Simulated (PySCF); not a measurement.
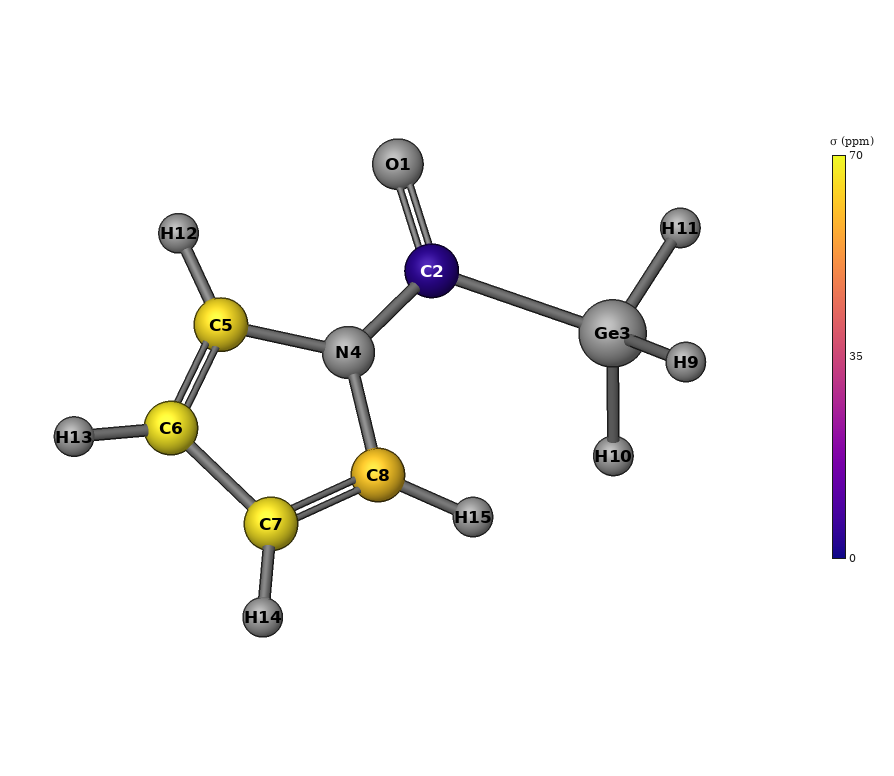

Atoms are coloured by their isotropic NMR shieldings (C only, the others grey). The computed structure is the end point of a GFN2-xTB optimisation. No frequency run is at hand to confirm it as a minimum. Level of theory: GIAO PBE0/pcSseg-1 NMR shielding, non-relativistic, gas phase (PySCF 2.14.0).

Give the isotropic NMR shieldings of the C atoms atom by atom.

```csv
atom,σ (ppm)
C2,3.7
C5,65.6
C6,67.0
C7,66.6
C8,61.8
```

The geometry is semi-empirical. Around Ge such bond lengths and angles can be off by a tenth of an ångström or more and by several degrees, and values that hang on the shape move with them.

Cost: the PBE0/pcSseg-1 NMR shielding run behind this (15 atoms in its input) took 67 s of wall time on one thread of Arm Neoverse N1, with a peak memory of 1 GiB. The host was shared, so the time is rough.
